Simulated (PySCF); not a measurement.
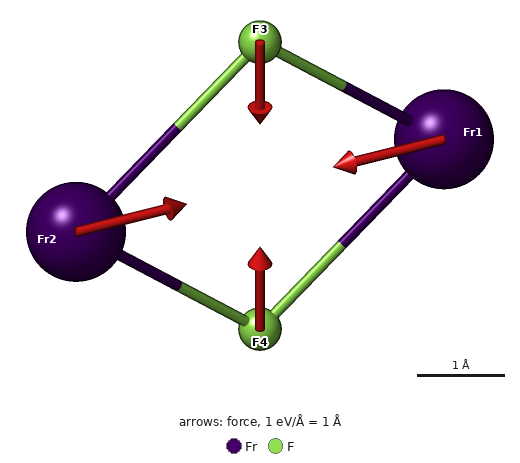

Starting geometry of Fr2F2 with the computed forces as red arrows. The picture is a ball-and-stick view, seen at a tilt.

These are results of RKS r2SCAN, Fr CRENBL with ECP78, F def2-SVP; non-relativistic Hamiltonian with scalar-relativistic core potentials; density fitting (PySCF 2.14.0), not measurements.

The input:
```
mol = gto.M(atom='''
Fr     0.00000     0.00000     2.32560
Fr    -0.00000    -0.00000    -2.32560
F      1.98880    -0.00000    -0.00000
F     -1.98880     0.00000     0.00000''',
    basis={'Fr': 'CRENBL', 'F': 'def2-SVP'},
    ecp={'Fr': 'CRENBL'},
    charge=0, spin=0)
mf = dft.RKS(mol, xc='R2SCAN')
mf.grids.atom_grid = (50, 194)  # f atoms: at least (60, 302), unpruned
mf = mf.density_fit()  # Fr AutoAux, F def2-universal-JKFIT
mf.conv_tol = 1e-08; mf.max_cycle = 55
mf.kernel(dm0)
# quasi-Newton relaxation in Cartesian coordinates to a largest gradient under 0.00045 Eh/bohr, steps kept in the point group
```

Launched with:
```bash
OMP_NUM_THREADS=2 python run.py
```

Q: Is this structure relaxed? If not, where do the atoms go?

A: It isn't relaxed: the largest force vector, on Fr atoms, is 1.41 eV/Å. The atoms end up moving mostly along the starting forces (cosine between the two patterns 0.94). The largest moves after the best rigid fit, 0.39 Å, are those of F3 and F4. Largest moves by element: F 0.39 Å, Fr 0.23 Å. Among the contacts that change: Fr1–F3 3.060 → 2.630 Å. Bond angles that change, for instance: F3–Fr1–F4 81.1° → 74.7°, Fr1–F3–Fr2 98.9° → 105.3°. After 14 geometry steps the energy has fallen by 23.9 kcal/mol. The largest force component goes from 1.4 to 0.004 eV/Å.

Cost: the PySCF run behind this (4 atoms in its input) took 1.7 min of wall time on 2 threads of Arm Neoverse V1. The host was shared with other jobs, which can slow a run.
